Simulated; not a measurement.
Molecular dynamics of BSiH5ClF (part 1 of 3)

The run: molecular dynamics of BSiH5ClF. Method and program: RKS PBE/6-31G*.

It belongs to a series of runs on one base structure; here: dynamics from the highest image of the converged band. Figures and captions count atoms from 1; the log counts them from 0 in places.

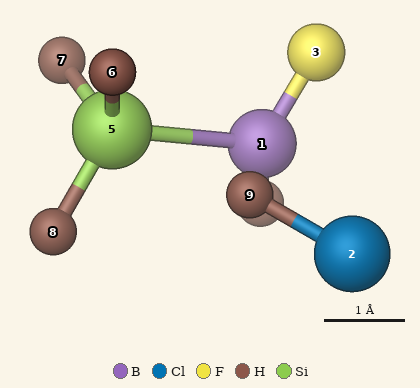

**Figure 1.** The input geometry (ball-and-stick view, seen at a tilt; atoms are numbered from 1 in the order of the input).

Key numbers:

```json
{"quantity": "outcome", "value": "finished"}
{"quantity": "mean temperature over the second half", "value": "515 K"}
{"quantity": "trajectory", "value": "109 steps, 54.5 fs"}
{"quantity": "ensemble", "value": "nve"}
{"quantity": "temperature in the input", "value": "300.0 K"}
{"quantity": "time step", "value": "0.5 fs"}
{"quantity": "potential energy (last step)", "value": "−23860.8804 eV"}
{"quantity": "mean-field energy (last step)", "value": "−23860.8804 eV"}
{"quantity": "largest force (length of the vector) (last step)", "value": "1.035 eV/Å"}
{"quantity": "hardware", "value": "1 thread of AMD EPYC (Zen 3), 32 GiB of memory available, shared host"}
{"quantity": "wall time", "value": "6.4 min"}
{"quantity": "peak memory", "value": "0.12 GiB"}
```

Remarks:

So short a trajectory is not equilibrated.

Input file:
```yaml
crystal:
  periodic: [false, false, false]
  atoms:
    - { symbol: B, position_ang: [0.194225, 0.320497, 0.16352] }
    - { symbol: Cl, position_ang: [-0.585225, -0.658325, 2.163604] }
    - { symbol: F, position_ang: [1.446029, -0.127139, 0.00321] }
    - { symbol: H, position_ang: [-0.707294, -0.018466, -0.554689] }
    - { symbol: Si, position_ang: [0.11444, 2.391346, 0.683104] }
    - { symbol: H, position_ang: [1.052794, 2.829873, 1.764158] }
    - { symbol: H, position_ang: [0.600799, 2.907265, -0.640988] }
    - { symbol: H, position_ang: [-1.270707, 2.890287, 0.948443] }
    - { symbol: H, position_ang: [-0.202557, 0.671463, 1.576337] }
basis:
  gaussian: { orbitals: "6-31G*" }
hamiltonian:
  xc: pbe
md:
  timestep: 0.5
  n_steps: 109
  ensemble: nve
  temperature: 300.0
  initial_velocities: maxwell_boltzmann
  seed: 6200
```

Command:
```bash
dft run input.yaml --threads 1 --pin off --max-ram 2048MiB --backend cpu --events-out ev --progress --plain --runs-dir out
```

The program's output:
```
Engine: dft, x86_64-unknown-linux-gnu
Functional definition: PBE
  parameter kappa = 0.804
  parameter beta = 0.06672455060314922
  exchange = pbe_x(kappa = kappa, mu = beta*pi^2/3)
  correlation = pbe_c(beta = beta)
930 factors; their error is unknown
mean field evaluation 1: about -23859.3164 eV, gradient 2.4e1 eV
mean field evaluation 2: about -23857.2937 eV, gradient 4.4e1 eV
mean field evaluation 4: about -23860.6412 eV, gradient 1.4e0 eV
mean field evaluation 8: about -23860.5830 eV, gradient 1.5e-1 eV
mean field evaluation 16: about -23860.5831 eV, gradient 1.3e-5 eV
mean field -23860.58308710 eV, -876.8602551670 hartree, gradient 1.3e-5 eV, S^2 0.000000; 0 other end points of the search recorded, 0 dependent functions left out
the calculation of the forces begins
reference -23860.58311990 eV, -876.8602563722 hartree; 25, 25 occupied and 53, 53 virtual orbitals, 930 factors
md step     0: t =     0.00 fs  T =   300.0 K  F+E_penalty+E_count = -23860.58308710 eV  E_kin = 0.271446 eV  conserved = -23860.31164111 eV  (26 SCF iters)
these checks for a lower state are left out or cut short: starts, cluster_reference, orbital_swaps, neighbouring_geometries, increment
930 factors; their error is unknown
mean field -23860.57826617 eV, -876.8600780010 hartree, gradient 1.9e-5 eV, S^2 0.000000; 0 other end points of the search recorded, 0 dependent functions left out
the calculation of the forces begins
reference -23860.57829897 eV, -876.8600792064 hartree; 25, 25 occupied and 53, 53 virtual orbitals, 930 factors
md step     1: t =     0.50 fs  T =   294.7 K  F+E_penalty+E_count = -23860.57826617 eV  E_kin = 0.266606 eV  conserved = -23860.31165977 eV  (29 SCF iters)
[... from here on the SCF iterations and repeated set-up lines of each step are left out, up to the last step ...]
md step     2: t =     1.00 fs  T =   279.0 K  F+E_penalty+E_count = -23860.56404314 eV  E_kin = 0.252469 eV  conserved = -23860.31157402 eV  (29 SCF iters)
md step     3: t =     1.50 fs  T =   254.9 K  F+E_penalty+E_count = -23860.54204798 eV  E_kin = 0.230668 eV  conserved = -23860.31137982 eV  (29 SCF iters)
md step     4: t =     2.00 fs  T =   226.0 K  F+E_penalty+E_count = -23860.51556759 eV  E_kin = 0.204463 eV  conserved = -23860.31110483 eV  (29 SCF iters)
md step     5: t =     2.50 fs  T =   197.0 K  F+E_penalty+E_count = -23860.48907523 eV  E_kin = 0.178264 eV  conserved = -23860.31081078 eV  (29 SCF iters)
md step     6: t =     3.00 fs  T =   173.2 K  F+E_penalty+E_count = -23860.46726147 eV  E_kin = 0.156683 eV  conserved = -23860.31057822 eV  (29 SCF iters)
md step     7: t =     3.50 fs  T =   158.4 K  F+E_penalty+E_count = -23860.45380533 eV  E_kin = 0.143330 eV  conserved = -23860.31047567 eV  (29 SCF iters)
md step     8: t =     4.00 fs  T =   154.5 K  F+E_penalty+E_count = -23860.45033675 eV  E_kin = 0.139807 eV  conserved = -23860.31052959 eV  (29 SCF iters)
md step     9: t =     4.50 fs  T =   160.6 K  F+E_penalty+E_count = -23860.45603448 eV  E_kin = 0.145322 eV  conserved = -23860.31071284 eV  (30 SCF iters)
md step    10: t =     5.00 fs  T =   173.6 K  F+E_penalty+E_count = -23860.46803267 eV  E_kin = 0.157074 eV  conserved = -23860.31095861 eV  (29 SCF iters)
md step    11: t =     5.50 fs  T =   189.2 K  F+E_penalty+E_count = -23860.48242695 eV  E_kin = 0.171235 eV  conserved = -23860.31119178 eV  (29 SCF iters)
md step    12: t =     6.00 fs  T =   203.4 K  F+E_penalty+E_count = -23860.49542463 eV  E_kin = 0.184068 eV  conserved = -23860.31135703 eV  (30 SCF iters)
md step    13: t =     6.50 fs  T =   213.1 K  F+E_penalty+E_count = -23860.50421611 eV  E_kin = 0.192784 eV  conserved = -23860.31143204 eV  (30 SCF iters)
md step    14: t =     7.00 fs  T =   216.6 K  F+E_penalty+E_count = -23860.50736605 eV  E_kin = 0.195944 eV  conserved = -23860.31142207 eV  (29 SCF iters)
md step    15: t =     7.50 fs  T =   213.8 K  F+E_penalty+E_count = -23860.50477138 eV  E_kin = 0.193422 eV  conserved = -23860.31134965 eV  (30 SCF iters)
md step    16: t =     8.00 fs  T =   205.7 K  F+E_penalty+E_count = -23860.49735089 eV  E_kin = 0.186110 eV  conserved = -23860.31124106 eV  (30 SCF iters)
md step    17: t =     8.50 fs  T =   194.0 K  F+E_penalty+E_count = -23860.48665126 eV  E_kin = 0.175533 eV  conserved = -23860.31111870 eV  (27 SCF iters)
md step    18: t =     9.00 fs  T =   180.7 K  F+E_penalty+E_count = -23860.47449150 eV  E_kin = 0.163492 eV  conserved = -23860.31099998 eV  (30 SCF iters)
md step    19: t =     9.50 fs  T =   167.8 K  F+E_penalty+E_count = -23860.46269043 eV  E_kin = 0.151796 eV  conserved = -23860.31089436 eV  (30 SCF iters)
md step    20: t =    10.00 fs  T =   157.0 K  F+E_penalty+E_count = -23860.45289001 eV  E_kin = 0.142081 eV  conserved = -23860.31080909 eV  (30 SCF iters)
md step    21: t =    10.50 fs  T =   150.0 K  F+E_penalty+E_count = -23860.44643755 eV  E_kin = 0.135690 eV  conserved = -23860.31074760 eV  (30 SCF iters)
md step    22: t =    11.00 fs  T =   147.7 K  F+E_penalty+E_count = -23860.44431351 eV  E_kin = 0.133601 eV  conserved = -23860.31071253 eV  (30 SCF iters)
md step    23: t =    11.50 fs  T =   150.7 K  F+E_penalty+E_count = -23860.44707867 eV  E_kin = 0.136372 eV  conserved = -23860.31070623 eV  (30 SCF iters)
md step    24: t =    12.00 fs  T =   159.3 K  F+E_penalty+E_count = -23860.45483324 eV  E_kin = 0.144102 eV  conserved = -23860.31073080 eV  (30 SCF iters)
md step    25: t =    12.50 fs  T =   172.9 K  F+E_penalty+E_count = -23860.46718575 eV  E_kin = 0.156398 eV  conserved = -23860.31078754 eV  (30 SCF iters)
md step    26: t =    13.00 fs  T =   190.5 K  F+E_penalty+E_count = -23860.48323749 eV  E_kin = 0.172361 eV  conserved = -23860.31087611 eV  (29 SCF iters)
md step    27: t =    13.50 fs  T =   210.7 K  F+E_penalty+E_count = -23860.50159580 eV  E_kin = 0.190602 eV  conserved = -23860.31099423 eV  (29 SCF iters)
md step    28: t =    14.00 fs  T =   231.3 K  F+E_penalty+E_count = -23860.52042995 eV  E_kin = 0.209296 eV  conserved = -23860.31113365 eV  (28 SCF iters)
md step    29: t =    14.50 fs  T =   250.1 K  F+E_penalty+E_count = -23860.53760333 eV  E_kin = 0.226321 eV  conserved = -23860.31128244 eV  (28 SCF iters)
md step    30: t =    15.00 fs  T =   264.7 K  F+E_penalty+E_count = -23860.55089049 eV  E_kin = 0.239471 eV  conserved = -23860.31141933 eV  (27 SCF iters)
md step    31: t =    15.50 fs  T =   272.8 K  F+E_penalty+E_count = -23860.55830823 eV  E_kin = 0.246790 eV  conserved = -23860.31151799 eV  (28 SCF iters)
md step    32: t =    16.00 fs  T =   273.0 K  F+E_penalty+E_count = -23860.55852836 eV  E_kin = 0.246979 eV  conserved = -23860.31154951 eV  (29 SCF iters)
md step    33: t =    16.50 fs  T =   265.0 K  F+E_penalty+E_count = -23860.55130959 eV  E_kin = 0.239817 eV  conserved = -23860.31149209 eV  (28 SCF iters)
md step    34: t =    17.00 fs  T =   250.3 K  F+E_penalty+E_count = -23860.53781262 eV  E_kin = 0.226471 eV  conserved = -23860.31134151 eV  (28 SCF iters)
md step    35: t =    17.50 fs  T =   231.6 K  F+E_penalty+E_count = -23860.52063404 eV  E_kin = 0.209514 eV  conserved = -23860.31112020 eV  (29 SCF iters)
md step    36: t =    18.00 fs  T =   212.8 K  F+E_penalty+E_count = -23860.50342675 eV  E_kin = 0.192548 eV  conserved = -23860.31087893 eV  (27 SCF iters)
md step    37: t =    18.50 fs  T =   198.3 K  F+E_penalty+E_count = -23860.49010826 eV  E_kin = 0.179427 eV  conserved = -23860.31068114 eV  (28 SCF iters)
md step    38: t =    19.00 fs  T =   191.5 K  F+E_penalty+E_count = -23860.48387873 eV  E_kin = 0.173298 eV  conserved = -23860.31058066 eV  (28 SCF iters)
md step    39: t =    19.50 fs  T =   194.3 K  F+E_penalty+E_count = -23860.48640472 eV  E_kin = 0.175807 eV  conserved = -23860.31059783 eV  (28 SCF iters)
md step    40: t =    20.00 fs  T =   206.4 K  F+E_penalty+E_count = -23860.49749463 eV  E_kin = 0.186779 eV  conserved = -23860.31071554 eV  (28 SCF iters)
md step    41: t =    20.50 fs  T =   225.9 K  F+E_penalty+E_count = -23860.51533612 eV  E_kin = 0.204443 eV  conserved = -23860.31089304 eV  (27 SCF iters)
md step    42: t =    21.00 fs  T =   249.8 K  F+E_penalty+E_count = -23860.53710011 eV  E_kin = 0.226013 eV  conserved = -23860.31108751 eV  (28 SCF iters)
md step    43: t =    21.50 fs  T =   274.5 K  F+E_penalty+E_count = -23860.55960818 eV  E_kin = 0.248343 eV  conserved = -23860.31126535 eV  (27 SCF iters)
md step    44: t =    22.00 fs  T =   296.7 K  F+E_penalty+E_count = -23860.57987359 eV  E_kin = 0.268468 eV  conserved = -23860.31140523 eV  (27 SCF iters)
md step    45: t =    22.50 fs  T =   313.9 K  F+E_penalty+E_count = -23860.59547983 eV  E_kin = 0.283988 eV  conserved = -23860.31149171 eV  (28 SCF iters)
md step    46: t =    23.00 fs  T =   324.2 K  F+E_penalty+E_count = -23860.60485233 eV  E_kin = 0.293337 eV  conserved = -23860.31151506 eV  (27 SCF iters)
md step    47: t =    23.50 fs  T =   327.1 K  F+E_penalty+E_count = -23860.60743435 eV  E_kin = 0.295962 eV  conserved = -23860.31147265 eV  (28 SCF iters)
md step    48: t =    24.00 fs  T =   323.1 K  F+E_penalty+E_count = -23860.60373745 eV  E_kin = 0.292366 eV  conserved = -23860.31137168 eV  (28 SCF iters)
md step    49: t =    24.50 fs  T =   313.9 K  F+E_penalty+E_count = -23860.59523374 eV  E_kin = 0.284005 eV  conserved = -23860.31122889 eV  (28 SCF iters)
md step    50: t =    25.00 fs  T =   301.8 K  F+E_penalty+E_count = -23860.58410061 eV  E_kin = 0.273035 eV  conserved = -23860.31106599 eV  (28 SCF iters)
md step    51: t =    25.50 fs  T =   289.5 K  F+E_penalty+E_count = -23860.57287719 eV  E_kin = 0.261972 eV  conserved = -23860.31090515 eV  (28 SCF iters)
md step    52: t =    26.00 fs  T =   280.0 K  F+E_penalty+E_count = -23860.56410144 eV  E_kin = 0.253335 eV  conserved = -23860.31076625 eV  (28 SCF iters)
md step    53: t =    26.50 fs  T =   275.5 K  F+E_penalty+E_count = -23860.55998149 eV  E_kin = 0.249316 eV  conserved = -23860.31066561 eV  (29 SCF iters)
md step    54: t =    27.00 fs  T =   278.0 K  F+E_penalty+E_count = -23860.56212775 eV  E_kin = 0.251513 eV  conserved = -23860.31061490 eV  (28 SCF iters)
md step    55: t =    27.50 fs  T =   288.2 K  F+E_penalty+E_count = -23860.57135433 eV  E_kin = 0.260732 eV  conserved = -23860.31062238 eV  (29 SCF iters)
md step    56: t =    28.00 fs  T =   306.0 K  F+E_penalty+E_count = -23860.58754465 eV  E_kin = 0.276852 eV  conserved = -23860.31069245 eV  (26 SCF iters)
md step    57: t =    28.50 fs  T =   330.2 K  F+E_penalty+E_count = -23860.60958631 eV  E_kin = 0.298762 eV  conserved = -23860.31082454 eV  (29 SCF iters)
md step    58: t =    29.00 fs  T =   358.5 K  F+E_penalty+E_count = -23860.63539434 eV  E_kin = 0.324383 eV  conserved = -23860.31101109 eV  (28 SCF iters)
md step    59: t =    29.50 fs  T =   387.7 K  F+E_penalty+E_count = -23860.66205666 eV  E_kin = 0.350824 eV  conserved = -23860.31123292 eV  (29 SCF iters)
md step    60: t =    30.00 fs  T =   414.1 K  F+E_penalty+E_count = -23860.68615257 eV  E_kin = 0.374694 eV  conserved = -23860.31145866 eV  (28 SCF iters)
md step    61: t =    30.50 fs  T =   433.9 K  F+E_penalty+E_count = -23860.70426935 eV  E_kin = 0.392626 eV  conserved = -23860.31164326 eV  (27 SCF iters)
md step    62: t =    31.00 fs  T =   444.3 K  F+E_penalty+E_count = -23860.71370723 eV  E_kin = 0.401971 eV  conserved = -23860.31173623 eV  (28 SCF iters)
md step    63: t =    31.50 fs  T =   443.8 K  F+E_penalty+E_count = -23860.71325609 eV  E_kin = 0.401562 eV  conserved = -23860.31169451 eV  (28 SCF iters)
md step    64: t =    32.00 fs  T =   433.6 K  F+E_penalty+E_count = -23860.70382583 eV  E_kin = 0.392322 eV  conserved = -23860.31150360 eV  (28 SCF iters)
md step    65: t =    32.50 fs  T =   417.1 K  F+E_penalty+E_count = -23860.68862838 eV  E_kin = 0.377435 eV  conserved = -23860.31119300 eV  (28 SCF iters)
md step    66: t =    33.00 fs  T =   399.9 K  F+E_penalty+E_count = -23860.67267669 eV  E_kin = 0.361838 eV  conserved = -23860.31083903 eV  (28 SCF iters)
md step    67: t =    33.50 fs  T =   388.0 K  F+E_penalty+E_count = -23860.66158874 eV  E_kin = 0.351044 eV  conserved = -23860.31054439 eV  (28 SCF iters)
md step    68: t =    34.00 fs  T =   386.4 K  F+E_penalty+E_count = -23860.66001598 eV  E_kin = 0.349615 eV  conserved = -23860.31040051 eV  (28 SCF iters)
md step    69: t =    34.50 fs  T =   397.7 K  F+E_penalty+E_count = -23860.67025829 eV  E_kin = 0.359808 eV  conserved = -23860.31045058 eV  (28 SCF iters)
md step    70: t =    35.00 fs  T =   421.0 K  F+E_penalty+E_count = -23860.69161015 eV  E_kin = 0.380937 eV  conserved = -23860.31067351 eV  (28 SCF iters)
md step    71: t =    35.50 fs  T =   452.8 K  F+E_penalty+E_count = -23860.72068016 eV  E_kin = 0.409685 eV  conserved = -23860.31099483 eV  (28 SCF iters)
md step    72: t =    36.00 fs  T =   487.6 K  F+E_penalty+E_count = -23860.75251470 eV  E_kin = 0.441195 eV  conserved = -23860.31131943 eV  (28 SCF iters)
md step    73: t =    36.50 fs  T =   520.0 K  F+E_penalty+E_count = -23860.78204794 eV  E_kin = 0.470482 eV  conserved = -23860.31156607 eV  (28 SCF iters)
md step    74: t =    37.00 fs  T =   545.6 K  F+E_penalty+E_count = -23860.80535326 eV  E_kin = 0.493663 eV  conserved = -23860.31169036 eV  (28 SCF iters)
md step    75: t =    37.50 fs  T =   562.2 K  F+E_penalty+E_count = -23860.82034880 eV  E_kin = 0.508659 eV  conserved = -23860.31168941 eV  (26 SCF iters)
md step    76: t =    38.00 fs  T =   569.5 K  F+E_penalty+E_count = -23860.82688217 eV  E_kin = 0.515292 eV  conserved = -23860.31158998 eV  (28 SCF iters)
md step    77: t =    38.50 fs  T =   569.1 K  F+E_penalty+E_count = -23860.82634305 eV  E_kin = 0.514910 eV  conserved = -23860.31143311 eV  (28 SCF iters)
md step    78: t =    39.00 fs  T =   563.4 K  F+E_penalty+E_count = -23860.82103774 eV  E_kin = 0.509776 eV  conserved = -23860.31126195 eV  (28 SCF iters)
md step    79: t =    39.50 fs  T =   555.3 K  F+E_penalty+E_count = -23860.81353268 eV  E_kin = 0.502423 eV  conserved = -23860.31110990 eV  (28 SCF iters)
md step    80: t =    40.00 fs  T =   547.2 K  F+E_penalty+E_count = -23860.80611746 eV  E_kin = 0.495118 eV  conserved = -23860.31099983 eV  (28 SCF iters)
md step    81: t =    40.50 fs  T =   541.0 K  F+E_penalty+E_count = -23860.80044220 eV  E_kin = 0.489501 eV  conserved = -23860.31094100 eV  (28 SCF iters)
md step    82: t =    41.00 fs  T =   537.6 K  F+E_penalty+E_count = -23860.79735696 eV  E_kin = 0.486425 eV  conserved = -23860.31093198 eV  (28 SCF iters)
md step    83: t =    41.50 fs  T =   537.1 K  F+E_penalty+E_count = -23860.79693661 eV  E_kin = 0.485978 eV  conserved = -23860.31095872 eV  (28 SCF iters)
md step    84: t =    42.00 fs  T =   539.0 K  F+E_penalty+E_count = -23860.79868513 eV  E_kin = 0.487685 eV  conserved = -23860.31099992 eV  (28 SCF iters)
md step    85: t =    42.50 fs  T =   542.5 K  F+E_penalty+E_count = -23860.80187121 eV  E_kin = 0.490842 eV  conserved = -23860.31102960 eV  (28 SCF iters)
md step    86: t =    43.00 fs  T =   547.0 K  F+E_penalty+E_count = -23860.80592742 eV  E_kin = 0.494901 eV  conserved = -23860.31102624 eV  (28 SCF iters)
md step    87: t =    43.50 fs  T =   552.4 K  F+E_penalty+E_count = -23860.81077801 eV  E_kin = 0.499794 eV  conserved = -23860.31098352 eV  (28 SCF iters)
md step    88: t =    44.00 fs  T =   559.2 K  F+E_penalty+E_count = -23860.81692954 eV  E_kin = 0.506009 eV  conserved = -23860.31092028 eV  (27 SCF iters)
md step    89: t =    44.50 fs  T =   568.4 K  F+E_penalty+E_count = -23860.82519284 eV  E_kin = 0.514314 eV  conserved = -23860.31087912 eV  (27 SCF iters)
md step    90: t =    45.00 fs  T =   580.4 K  F+E_penalty+E_count = -23860.83606190 eV  E_kin = 0.525153 eV  conserved = -23860.31090870 eV  (27 SCF iters)
md step    91: t =    45.50 fs  T =   594.6 K  F+E_penalty+E_count = -23860.84900519 eV  E_kin = 0.537967 eV  conserved = -23860.31103779 eV  (28 SCF iters)
md step    92: t =    46.00 fs  T =   608.8 K  F+E_penalty+E_count = -23860.86206944 eV  E_kin = 0.550818 eV  conserved = -23860.31125098 eV  (27 SCF iters)
md step    93: t =    46.50 fs  T =   619.6 K  F+E_penalty+E_count = -23860.87213247 eV  E_kin = 0.560645 eV  conserved = -23860.31148782 eV  (27 SCF iters)
md step    94: t =    47.00 fs  T =   623.5 K  F+E_penalty+E_count = -23860.87582037 eV  E_kin = 0.564156 eV  conserved = -23860.31166438 eV  (26 SCF iters)
md step    95: t =    47.50 fs  T =   617.9 K  F+E_penalty+E_count = -23860.87075934 eV  E_kin = 0.559051 eV  conserved = -23860.31170800 eV  (27 SCF iters)
md step    96: t =    48.00 fs  T =   602.4 K  F+E_penalty+E_count = -23860.85665189 eV  E_kin = 0.545066 eV  conserved = -23860.31158563 eV  (27 SCF iters)
md step    97: t =    48.50 fs  T =   579.6 K  F+E_penalty+E_count = -23860.83574306 eV  E_kin = 0.524425 eV  conserved = -23860.31131827 eV  (27 SCF iters)
md step    98: t =    49.00 fs  T =   554.2 K  F+E_penalty+E_count = -23860.81246347 eV  E_kin = 0.501486 eV  conserved = -23860.31097731 eV  (27 SCF iters)
md step    99: t =    49.50 fs  T =   532.3 K  F+E_penalty+E_count = -23860.79231279 eV  E_kin = 0.481650 eV  conserved = -23860.31066321 eV  (27 SCF iters)
md step   100: t =    50.00 fs  T =   519.3 K  F+E_penalty+E_count = -23860.78031373 eV  E_kin = 0.469843 eV  conserved = -23860.31047086 eV  (27 SCF iters)
md step   101: t =    50.50 fs  T =   518.4 K  F+E_penalty+E_count = -23860.77955682 eV  E_kin = 0.469102 eV  conserved = -23860.31045482 eV  (27 SCF iters)
md step   102: t =    51.00 fs  T =   530.2 K  F+E_penalty+E_count = -23860.79035587 eV  E_kin = 0.479744 eV  conserved = -23860.31061201 eV  (27 SCF iters)
md step   103: t =    51.50 fs  T =   551.9 K  F+E_penalty+E_count = -23860.81028554 eV  E_kin = 0.499398 eV  conserved = -23860.31088727 eV  (27 SCF iters)
md step   104: t =    52.00 fs  T =   578.9 K  F+E_penalty+E_count = -23860.83499951 eV  E_kin = 0.523797 eV  conserved = -23860.31120225 eV  (27 SCF iters)
md step   105: t =    52.50 fs  T =   605.6 K  F+E_penalty+E_count = -23860.85942231 eV  E_kin = 0.547937 eV  conserved = -23860.31148571 eV  (27 SCF iters)
md step   106: t =    53.00 fs  T =   626.8 K  F+E_penalty+E_count = -23860.87886926 eV  E_kin = 0.567180 eV  conserved = -23860.31168956 eV  (27 SCF iters)
md step   107: t =    53.50 fs  T =   638.8 K  F+E_penalty+E_count = -23860.88983234 eV  E_kin = 0.578042 eV  conserved = -23860.31179074 eV  (27 SCF iters)
md step   108: t =    54.00 fs  T =   639.5 K  F+E_penalty+E_count = -23860.89039530 eV  E_kin = 0.578613 eV  conserved = -23860.31178259 eV  (27 SCF iters)
these checks for a lower state are left out or cut short: starts, cluster_reference, orbital_swaps, neighbouring_geometries, increment
930 factors; their error is unknown
mean field -23860.88038217 eV, -876.8711805592 hartree, gradient 1.6e-5 eV, S^2 0.000000; 0 other end points of the search recorded, 0 dependent functions left out
the calculation of the forces begins
reference -23860.88041651 eV, -876.8711818212 hartree; 25, 25 occupied and 53, 53 virtual orbitals, 930 factors
930 factors; their error is unknown
mean field -23860.88038217 eV, -876.8711805592 hartree, gradient 1.6e-5 eV, S^2 0.000000; 1 other end points of the search recorded, 0 dependent functions left out
the calculation of the forces begins
reference -23860.88041651 eV, -876.8711818212 hartree; 25, 25 occupied and 53, 53 virtual orbitals, 930 factors
md step   109: t =    54.50 fs  T =   628.5 K  F+E_penalty+E_count = -23860.88038217 eV  E_kin = 0.568714 eV  conserved = -23860.31166789 eV  (25 SCF iters)
```
